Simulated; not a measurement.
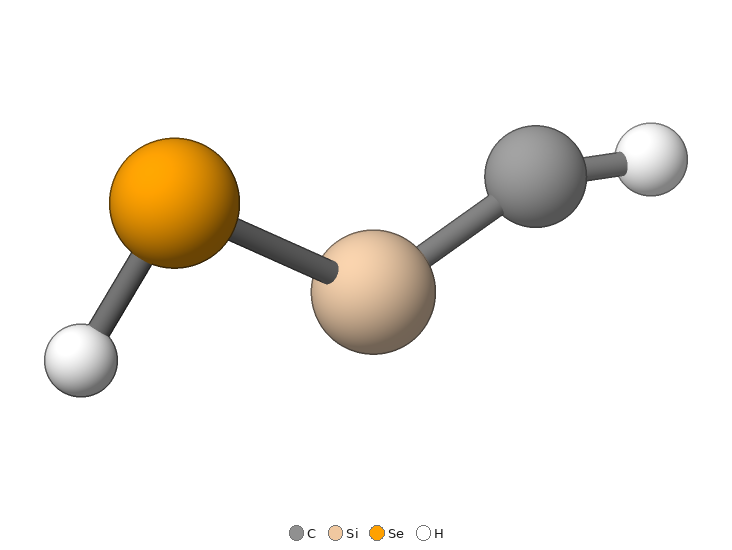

The computed structure is the end point of a PBE-D4/def2-SVP optimisation. No frequency run is at hand to confirm it as a minimum. Method: RKS PBE-D4/def2-SVP.

Computed properties:

The species is CH2SeSi.
- dipole moment: 1.46 D

Run time: the run behind this (5 atoms in its input) took 21 s of wall time on 2 threads of Arm Neoverse V1. The host was shared, and the program was a development build.
